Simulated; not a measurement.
Molecular dynamics of C₂H₄AlBr (part 1 of 4)

- system: C₂H₄AlBr
- method: RKS B3LYP/def2-SVP

It belongs to a series of runs on one base structure; here: dynamics from the highest image of the converged band. Figures and captions count atoms from 1; the log counts them from 0 in places.

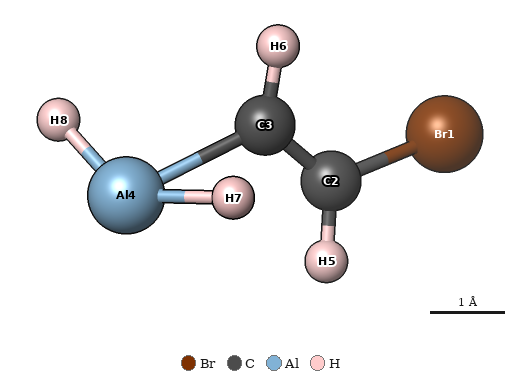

*The structure as given in the input (ball-and-stick view, seen at a tilt; atoms are numbered from 1 in the order of the input). Sticks mark near contacts.*

Bond lengths as drawn: Al–C 2.16 Å, Al–H 1.59 to 1.63 Å, Br–C 1.91 Å, C–C 1.34 Å and C–H 1.10 Å.

Summary

```csv
quantity,value
outcome,finished
mean temperature over the second half,1804 K
trajectory,"200 steps, 100 fs"
ensemble,nve
temperature in the input,100.0 K
time step,0.5 fs
potential energy (last step),−78768.9110 eV
mean-field energy (last step),−78768.9110 eV
largest force (length of the vector) (last step),2.184 eV/Å
hardware,"2 threads of Intel Xeon (Sapphire Rapids), 16 GiB of memory available, shared host"
wall time,5.5 min (CPU time 11 min)
peak memory,0.23 GiB
```

Notes

So short a trajectory is not equilibrated.

Input file
```yaml
crystal:
  periodic: [false, false, false]
  atoms:
    - { symbol: Br, position_ang: [-1.74881, 2.274036, -0.371066] }
    - { symbol: C, position_ang: [-0.516345, 0.833021, -0.568735] }
    - { symbol: C, position_ang: [0.103484, 0.191236, 0.43315] }
    - { symbol: Al, position_ang: [0.97351, -1.721314, -0.083391] }
    - { symbol: H, position_ang: [-0.363855, 0.589825, -1.627464] }
    - { symbol: H, position_ang: [0.011863, 0.554328, 1.465454] }
    - { symbol: H, position_ang: [1.46853, -0.182322, -0.271993] }
    - { symbol: H, position_ang: [0.163823, -2.595808, 0.968146] }
basis:
  gaussian: { orbitals: def2-SVP }
hamiltonian:
  xc: b3lyp
md:
  timestep: 0.5
  n_steps: 200
  ensemble: nve
  temperature: 100.0
  initial_velocities: maxwell_boltzmann
  seed: 11807
```

Run as:
```bash
dft run input.yaml --threads 2 --pin off --max-ram 3072MiB --backend cpu --events-out ev --progress --plain --runs-dir out
```

Output
```
Engine: dft, x86_64-unknown-linux-gnu
Functional definition: B3LYP
  parameter a0 = 0.2
  parameter ax = 0.72
  parameter ac = 0.81
  exchange = (1 - a0 - ax)*slater_x + ax*b88_x + a0*exact_x
  correlation = (1 - ac)*vwn_rpa_c + ac*lyp_c
1052 factors; integrals over basis functions are off by at most 3.9e-4 eV
mean field evaluation 1: about -78758.7624 eV, gradient 5.5e1 eV
mean field evaluation 2: about -78710.2101 eV, gradient 1.2e2 eV
mean field evaluation 4: about -78766.5197 eV, gradient 2.0e1 eV
mean field evaluation 8: about -78767.6678 eV, gradient 5.1e-1 eV
mean field evaluation 16: about -78767.6686 eV, gradient 6.1e-5 eV
mean field -78767.66864616 eV, -2894.6584321030 hartree, gradient 6.1e-5 eV, S^2 0.000000; 0 other end points of the search recorded, 0 dependent functions left out
the calculation of the forces begins
reference -78767.66891700 eV, -2894.6584420562 hartree; 32, 32 occupied and 66, 66 virtual orbitals, 1052 factors
md step     0: t =     0.00 fs  T =   100.0 K  F+E_penalty+E_count = -78767.66864616 eV  E_kin = 0.077556 eV  conserved = -78767.59109016 eV  (27 SCF iters)
these checks for a lower state are left out or cut short: starts, cluster_reference, orbital_swaps, neighbouring_geometries, increment
1052 factors; integrals over basis functions are off by at most 3.9e-4 eV
mean field -78767.66746725 eV, -2894.6583887790 hartree, gradient 1.3e-5 eV, S^2 0.000000; 0 other end points of the search recorded, 0 dependent functions left out
the calculation of the forces begins
reference -78767.66773807 eV, -2894.6583987313 hartree; 32, 32 occupied and 66, 66 virtual orbitals, 1052 factors
md step     1: t =     0.50 fs  T =    98.5 K  F+E_penalty+E_count = -78767.66746725 eV  E_kin = 0.076392 eV  conserved = -78767.59107566 eV  (26 SCF iters)
[... from here on the SCF iterations and repeated set-up lines of each step are left out, up to the last step ...]
md step     2: t =     1.00 fs  T =    94.3 K  F+E_penalty+E_count = -78767.66419352 eV  E_kin = 0.073173 eV  conserved = -78767.59102082 eV  (26 SCF iters)
md step     3: t =     1.50 fs  T =    88.7 K  F+E_penalty+E_count = -78767.65970344 eV  E_kin = 0.068760 eV  conserved = -78767.59094340 eV  (26 SCF iters)
md step     4: t =     2.00 fs  T =    83.0 K  F+E_penalty+E_count = -78767.65521746 eV  E_kin = 0.064346 eV  conserved = -78767.59087137 eV  (25 SCF iters)
md step     5: t =     2.50 fs  T =    78.7 K  F+E_penalty+E_count = -78767.65186021 eV  E_kin = 0.061027 eV  conserved = -78767.59083297 eV  (25 SCF iters)
md step     6: t =     3.00 fs  T =    76.6 K  F+E_penalty+E_count = -78767.65022954 eV  E_kin = 0.059387 eV  conserved = -78767.59084240 eV  (25 SCF iters)
md step     7: t =     3.50 fs  T =    76.4 K  F+E_penalty+E_count = -78767.65018276 eV  E_kin = 0.059291 eV  conserved = -78767.59089212 eV  (25 SCF iters)
md step     8: t =     4.00 fs  T =    77.4 K  F+E_penalty+E_count = -78767.65094966 eV  E_kin = 0.059992 eV  conserved = -78767.59095751 eV  (26 SCF iters)
md step     9: t =     4.50 fs  T =    78.0 K  F+E_penalty+E_count = -78767.65150814 eV  E_kin = 0.060499 eV  conserved = -78767.59100956 eV  (26 SCF iters)
md step    10: t =     5.00 fs  T =    77.4 K  F+E_penalty+E_count = -78767.65103135 eV  E_kin = 0.060003 eV  conserved = -78767.59102803 eV  (26 SCF iters)
md step    11: t =     5.50 fs  T =    75.0 K  F+E_penalty+E_count = -78767.64920715 eV  E_kin = 0.058199 eV  conserved = -78767.59100807 eV  (26 SCF iters)
md step    12: t =     6.00 fs  T =    71.4 K  F+E_penalty+E_count = -78767.64632545 eV  E_kin = 0.055367 eV  conserved = -78767.59095814 eV  (26 SCF iters)
md step    13: t =     6.50 fs  T =    67.4 K  F+E_penalty+E_count = -78767.64315077 eV  E_kin = 0.052256 eV  conserved = -78767.59089497 eV  (26 SCF iters)
md step    14: t =     7.00 fs  T =    64.2 K  F+E_penalty+E_count = -78767.64066554 eV  E_kin = 0.049829 eV  conserved = -78767.59083638 eV  (26 SCF iters)
md step    15: t =     7.50 fs  T =    63.2 K  F+E_penalty+E_count = -78767.63978928 eV  E_kin = 0.048993 eV  conserved = -78767.59079648 eV  (26 SCF iters)
md step    16: t =     8.00 fs  T =    64.9 K  F+E_penalty+E_count = -78767.64115232 eV  E_kin = 0.050369 eV  conserved = -78767.59078300 eV  (26 SCF iters)
md step    17: t =     8.50 fs  T =    69.9 K  F+E_penalty+E_count = -78767.64496962 eV  E_kin = 0.054174 eV  conserved = -78767.59079606 eV  (27 SCF iters)
md step    18: t =     9.00 fs  T =    77.6 K  F+E_penalty+E_count = -78767.65103547 eV  E_kin = 0.060206 eV  conserved = -78767.59082929 eV  (27 SCF iters)
md step    19: t =     9.50 fs  T =    87.6 K  F+E_penalty+E_count = -78767.65883502 eV  E_kin = 0.067966 eV  conserved = -78767.59086882 eV  (27 SCF iters)
md step    20: t =    10.00 fs  T =    99.1 K  F+E_penalty+E_count = -78767.66776325 eV  E_kin = 0.076866 eV  conserved = -78767.59089697 eV  (28 SCF iters)
md step    21: t =    10.50 fs  T =   111.5 K  F+E_penalty+E_count = -78767.67740788 eV  E_kin = 0.086512 eV  conserved = -78767.59089605 eV  (27 SCF iters)
md step    22: t =    11.00 fs  T =   125.0 K  F+E_penalty+E_count = -78767.68782934 eV  E_kin = 0.096975 eV  conserved = -78767.59085445 eV  (28 SCF iters)
md step    23: t =    11.50 fs  T =   140.5 K  F+E_penalty+E_count = -78767.69973976 eV  E_kin = 0.108966 eV  conserved = -78767.59077387 eV  (28 SCF iters)
md step    24: t =    12.00 fs  T =   159.6 K  F+E_penalty+E_count = -78767.71447480 eV  E_kin = 0.123802 eV  conserved = -78767.59067316 eV  (29 SCF iters)
md step    25: t =    12.50 fs  T =   184.5 K  F+E_penalty+E_count = -78767.73369876 eV  E_kin = 0.143111 eV  conserved = -78767.59058810 eV  (29 SCF iters)
md step    26: t =    13.00 fs  T =   217.0 K  F+E_penalty+E_count = -78767.75886983 eV  E_kin = 0.168308 eV  conserved = -78767.59056165 eV  (28 SCF iters)
md step    27: t =    13.50 fs  T =   257.8 K  F+E_penalty+E_count = -78767.79060316 eV  E_kin = 0.199969 eV  conserved = -78767.59063395 eV  (28 SCF iters)
md step    28: t =    14.00 fs  T =   305.9 K  F+E_penalty+E_count = -78767.82810074 eV  E_kin = 0.237267 eV  conserved = -78767.59083355 eV  (28 SCF iters)
md step    29: t =    14.50 fs  T =   357.9 K  F+E_penalty+E_count = -78767.86877379 eV  E_kin = 0.277597 eV  conserved = -78767.59117688 eV  (28 SCF iters)
md step    30: t =    15.00 fs  T =   408.0 K  F+E_penalty+E_count = -78767.90809296 eV  E_kin = 0.316430 eV  conserved = -78767.59166260 eV  (32 SCF iters)
md step    31: t =    15.50 fs  T =   448.1 K  F+E_penalty+E_count = -78767.93974856 eV  E_kin = 0.347500 eV  conserved = -78767.59224882 eV  (32 SCF iters)
md step    32: t =    16.00 fs  T =   468.9 K  F+E_penalty+E_count = -78767.95645699 eV  E_kin = 0.363650 eV  conserved = -78767.59280694 eV  (33 SCF iters)
md step    33: t =    16.50 fs  T =   462.9 K  F+E_penalty+E_count = -78767.95205245 eV  E_kin = 0.358974 eV  conserved = -78767.59307841 eV  (32 SCF iters)
md step    34: t =    17.00 fs  T =   428.9 K  F+E_penalty+E_count = -78767.92533346 eV  E_kin = 0.332606 eV  conserved = -78767.59272732 eV  (33 SCF iters)
md step    35: t =    17.50 fs  T =   377.9 K  F+E_penalty+E_count = -78767.88467010 eV  E_kin = 0.293081 eV  conserved = -78767.59158894 eV  (33 SCF iters)
md step    36: t =    18.00 fs  T =   334.7 K  F+E_penalty+E_count = -78767.84964571 eV  E_kin = 0.259613 eV  conserved = -78767.59003304 eV  (33 SCF iters)
md step    37: t =    18.50 fs  T =   329.9 K  F+E_penalty+E_count = -78767.84484645 eV  E_kin = 0.255849 eV  conserved = -78767.58899697 eV  (28 SCF iters)
md step    38: t =    19.00 fs  T =   382.6 K  F+E_penalty+E_count = -78767.88601258 eV  E_kin = 0.296709 eV  conserved = -78767.58930383 eV  (29 SCF iters)
md step    39: t =    19.50 fs  T =   486.8 K  F+E_penalty+E_count = -78767.96840495 eV  E_kin = 0.377578 eV  conserved = -78767.59082648 eV  (29 SCF iters)
md step    40: t =    20.00 fs  T =   613.9 K  F+E_penalty+E_count = -78768.06872982 eV  E_kin = 0.476142 eV  conserved = -78767.59258829 eV  (29 SCF iters)
md step    41: t =    20.50 fs  T =   729.2 K  F+E_penalty+E_count = -78768.15921620 eV  E_kin = 0.565536 eV  conserved = -78767.59367981 eV  (29 SCF iters)
md step    42: t =    21.00 fs  T =   809.0 K  F+E_penalty+E_count = -78768.22128094 eV  E_kin = 0.627435 eV  conserved = -78767.59384610 eV  (29 SCF iters)
md step    43: t =    21.50 fs  T =   846.8 K  F+E_penalty+E_count = -78768.25011043 eV  E_kin = 0.656764 eV  conserved = -78767.59334664 eV  (29 SCF iters)
md step    44: t =    22.00 fs  T =   849.6 K  F+E_penalty+E_count = -78768.25146056 eV  E_kin = 0.658887 eV  conserved = -78767.59257361 eV  (29 SCF iters)
md step    45: t =    22.50 fs  T =   830.6 K  F+E_penalty+E_count = -78768.23598897 eV  E_kin = 0.644168 eV  conserved = -78767.59182079 eV  (28 SCF iters)
md step    46: t =    23.00 fs  T =   803.9 K  F+E_penalty+E_count = -78768.21469589 eV  E_kin = 0.623461 eV  conserved = -78767.59123519 eV  (28 SCF iters)
md step    47: t =    23.50 fs  T =   780.9 K  F+E_penalty+E_count = -78768.19645212 eV  E_kin = 0.605602 eV  conserved = -78767.59085032 eV  (28 SCF iters)
md step    48: t =    24.00 fs  T =   769.3 K  F+E_penalty+E_count = -78768.18728207 eV  E_kin = 0.596650 eV  conserved = -78767.59063228 eV  (28 SCF iters)
md step    49: t =    24.50 fs  T =   773.9 K  F+E_penalty+E_count = -78768.19073050 eV  E_kin = 0.600206 eV  conserved = -78767.59052421 eV  (27 SCF iters)
md step    50: t =    25.00 fs  T =   797.0 K  F+E_penalty+E_count = -78768.20863455 eV  E_kin = 0.618151 eV  conserved = -78767.59048312 eV  (28 SCF iters)
md step    51: t =    25.50 fs  T =   839.7 K  F+E_penalty+E_count = -78768.24174343 eV  E_kin = 0.651243 eV  conserved = -78767.59050005 eV  (27 SCF iters)
md step    52: t =    26.00 fs  T =   901.6 K  F+E_penalty+E_count = -78768.28985074 eV  E_kin = 0.699244 eV  conserved = -78767.59060643 eV  (28 SCF iters)
md step    53: t =    26.50 fs  T =   980.5 K  F+E_penalty+E_count = -78768.35134140 eV  E_kin = 0.760475 eV  conserved = -78767.59086629 eV  (27 SCF iters)
md step    54: t =    27.00 fs  T =  1071.4 K  F+E_penalty+E_count = -78768.42227838 eV  E_kin = 0.830923 eV  conserved = -78767.59135563 eV  (27 SCF iters)
md step    55: t =    27.50 fs  T =  1164.6 K  F+E_penalty+E_count = -78768.49536478 eV  E_kin = 0.903242 eV  conserved = -78767.59212327 eV  (27 SCF iters)
md step    56: t =    28.00 fs  T =  1245.9 K  F+E_penalty+E_count = -78768.55941550 eV  E_kin = 0.966295 eV  conserved = -78767.59312015 eV  (27 SCF iters)
md step    57: t =    28.50 fs  T =  1297.5 K  F+E_penalty+E_count = -78768.60041840 eV  E_kin = 1.006320 eV  conserved = -78767.59409868 eV  (26 SCF iters)
md step    58: t =    29.00 fs  T =  1303.6 K  F+E_penalty+E_count = -78768.60559220 eV  E_kin = 1.011043 eV  conserved = -78767.59454945 eV  (27 SCF iters)
md step    59: t =    29.50 fs  T =  1260.0 K  F+E_penalty+E_count = -78768.57103700 eV  E_kin = 0.977168 eV  conserved = -78767.59386949 eV  (26 SCF iters)
md step    60: t =    30.00 fs  T =  1183.7 K  F+E_penalty+E_count = -78768.50999499 eV  E_kin = 0.918053 eV  conserved = -78767.59194157 eV  (27 SCF iters)
md step    61: t =    30.50 fs  T =  1113.3 K  F+E_penalty+E_count = -78768.45323067 eV  E_kin = 0.863469 eV  conserved = -78767.58976160 eV  (26 SCF iters)
md step    62: t =    31.00 fs  T =  1089.1 K  F+E_penalty+E_count = -78768.43362879 eV  E_kin = 0.844627 eV  conserved = -78767.58900144 eV  (26 SCF iters)
md step    63: t =    31.50 fs  T =  1124.4 K  F+E_penalty+E_count = -78768.46238615 eV  E_kin = 0.872059 eV  conserved = -78767.59032754 eV  (27 SCF iters)
md step    64: t =    32.00 fs  T =  1195.6 K  F+E_penalty+E_count = -78768.51982583 eV  E_kin = 0.927230 eV  conserved = -78767.59259584 eV  (27 SCF iters)
md step    65: t =    32.50 fs  T =  1260.0 K  F+E_penalty+E_count = -78768.57140025 eV  E_kin = 0.977225 eV  conserved = -78767.59417515 eV  (28 SCF iters)
md step    66: t =    33.00 fs  T =  1285.4 K  F+E_penalty+E_count = -78768.59131446 eV  E_kin = 0.996886 eV  conserved = -78767.59442850 eV  (28 SCF iters)
md step    67: t =    33.50 fs  T =  1262.6 K  F+E_penalty+E_count = -78768.57298831 eV  E_kin = 0.979260 eV  conserved = -78767.59372834 eV  (28 SCF iters)
md step    68: t =    34.00 fs  T =  1201.8 K  F+E_penalty+E_count = -78768.52477304 eV  E_kin = 0.932063 eV  conserved = -78767.59270987 eV  (28 SCF iters)
md step    69: t =    34.50 fs  T =  1120.7 K  F+E_penalty+E_count = -78768.46091962 eV  E_kin = 0.869137 eV  conserved = -78767.59178311 eV  (28 SCF iters)
md step    70: t =    35.00 fs  T =  1036.8 K  F+E_penalty+E_count = -78768.39518732 eV  E_kin = 0.804108 eV  conserved = -78767.59107919 eV  (27 SCF iters)
md step    71: t =    35.50 fs  T =   964.3 K  F+E_penalty+E_count = -78768.33843316 eV  E_kin = 0.747854 eV  conserved = -78767.59057930 eV  (27 SCF iters)
md step    72: t =    36.00 fs  T =   913.3 K  F+E_penalty+E_count = -78768.29854581 eV  E_kin = 0.708307 eV  conserved = -78767.59023845 eV  (27 SCF iters)
md step    73: t =    36.50 fs  T =   890.8 K  F+E_penalty+E_count = -78768.28092490 eV  E_kin = 0.690879 eV  conserved = -78767.59004598 eV  (27 SCF iters)
md step    74: t =    37.00 fs  T =   900.6 K  F+E_penalty+E_count = -78768.28854211 eV  E_kin = 0.698502 eV  conserved = -78767.59004030 eV  (28 SCF iters)
md step    75: t =    37.50 fs  T =   942.6 K  F+E_penalty+E_count = -78768.32134770 eV  E_kin = 0.731053 eV  conserved = -78767.59029477 eV  (27 SCF iters)
md step    76: t =    38.00 fs  T =  1011.3 K  F+E_penalty+E_count = -78768.37521101 eV  E_kin = 0.784319 eV  conserved = -78767.59089190 eV  (27 SCF iters)
md step    77: t =    38.50 fs  T =  1094.6 K  F+E_penalty+E_count = -78768.44083466 eV  E_kin = 0.848962 eV  conserved = -78767.59187267 eV  (27 SCF iters)
md step    78: t =    39.00 fs  T =  1173.8 K  F+E_penalty+E_count = -78768.50346130 eV  E_kin = 0.910318 eV  conserved = -78767.59314362 eV  (27 SCF iters)
md step    79: t =    39.50 fs  T =  1225.5 K  F+E_penalty+E_count = -78768.54477776 eV  E_kin = 0.950428 eV  conserved = -78767.59434930 eV  (27 SCF iters)
md step    80: t =    40.00 fs  T =  1230.0 K  F+E_penalty+E_count = -78768.54877451 eV  E_kin = 0.953963 eV  conserved = -78767.59481141 eV  (28 SCF iters)
md step    81: t =    40.50 fs  T =  1183.8 K  F+E_penalty+E_count = -78768.51192184 eV  E_kin = 0.918106 eV  conserved = -78767.59381602 eV  (27 SCF iters)
md step    82: t =    41.00 fs  T =  1110.6 K  F+E_penalty+E_count = -78768.45276964 eV  E_kin = 0.861351 eV  conserved = -78767.59141866 eV  (27 SCF iters)
md step    83: t =    41.50 fs  T =  1057.7 K  F+E_penalty+E_count = -78768.40937679 eV  E_kin = 0.820287 eV  conserved = -78767.58909008 eV  (27 SCF iters)
md step    84: t =    42.00 fs  T =  1067.9 K  F+E_penalty+E_count = -78768.41699231 eV  E_kin = 0.828245 eV  conserved = -78767.58874693 eV  (28 SCF iters)
md step    85: t =    42.50 fs  T =  1147.8 K  F+E_penalty+E_count = -78768.48084946 eV  E_kin = 0.890217 eV  conserved = -78767.59063295 eV  (27 SCF iters)
md step    86: t =    43.00 fs  T =  1263.2 K  F+E_penalty+E_count = -78768.57270858 eV  E_kin = 0.979656 eV  conserved = -78767.59305274 eV  (27 SCF iters)
md step    87: t =    43.50 fs  T =  1367.1 K  F+E_penalty+E_count = -78768.65465137 eV  E_kin = 1.060269 eV  conserved = -78767.59438282 eV  (27 SCF iters)
md step    88: t =    44.00 fs  T =  1429.8 K  F+E_penalty+E_count = -78768.70324510 eV  E_kin = 1.108886 eV  conserved = -78767.59435900 eV  (27 SCF iters)
md step    89: t =    44.50 fs  T =  1446.2 K  F+E_penalty+E_count = -78768.71517361 eV  E_kin = 1.121590 eV  conserved = -78767.59358374 eV  (27 SCF iters)
md step    90: t =    45.00 fs  T =  1427.2 K  F+E_penalty+E_count = -78768.69957062 eV  E_kin = 1.106915 eV  conserved = -78767.59265524 eV  (27 SCF iters)
md step    91: t =    45.50 fs  T =  1389.2 K  F+E_penalty+E_count = -78768.66923377 eV  E_kin = 1.077388 eV  conserved = -78767.59184617 eV  (27 SCF iters)
md step    92: t =    46.00 fs  T =  1347.3 K  F+E_penalty+E_count = -78768.63607724 eV  E_kin = 1.044877 eV  conserved = -78767.59120024 eV  (27 SCF iters)
md step    93: t =    46.50 fs  T =  1314.3 K  F+E_penalty+E_count = -78768.60998441 eV  E_kin = 1.019287 eV  conserved = -78767.59069719 eV  (27 SCF iters)
md step    94: t =    47.00 fs  T =  1300.3 K  F+E_penalty+E_count = -78768.59879192 eV  E_kin = 1.008453 eV  conserved = -78767.59033884 eV  (27 SCF iters)
md step    95: t =    47.50 fs  T =  1312.5 K  F+E_penalty+E_count = -78768.60809065 eV  E_kin = 1.017928 eV  conserved = -78767.59016300 eV  (27 SCF iters)
md step    96: t =    48.00 fs  T =  1354.3 K  F+E_penalty+E_count = -78768.64055929 eV  E_kin = 1.050327 eV  conserved = -78767.59023194 eV  (27 SCF iters)
md step    97: t =    48.50 fs  T =  1424.0 K  F+E_penalty+E_count = -78768.69499420 eV  E_kin = 1.104380 eV  conserved = -78767.59061418 eV  (27 SCF iters)
md step    98: t =    49.00 fs  T =  1513.7 K  F+E_penalty+E_count = -78768.76532701 eV  E_kin = 1.173969 eV  conserved = -78767.59135835 eV  (27 SCF iters)
md step    99: t =    49.50 fs  T =  1608.7 K  F+E_penalty+E_count = -78768.84007054 eV  E_kin = 1.247625 eV  conserved = -78767.59244571 eV  (30 SCF iters)
md step   100: t =    50.00 fs  T =  1688.2 K  F+E_penalty+E_count = -78768.90299206 eV  E_kin = 1.309297 eV  conserved = -78767.59369474 eV  (30 SCF iters)
md step   101: t =    50.50 fs  T =  1730.0 K  F+E_penalty+E_count = -78768.93634566 eV  E_kin = 1.341681 eV  conserved = -78767.59466451 eV  (25 SCF iters)
md step   102: t =    51.00 fs  T =  1719.0 K  F+E_penalty+E_count = -78768.92789056 eV  E_kin = 1.333206 eV  conserved = -78767.59468433 eV  (30 SCF iters)
```
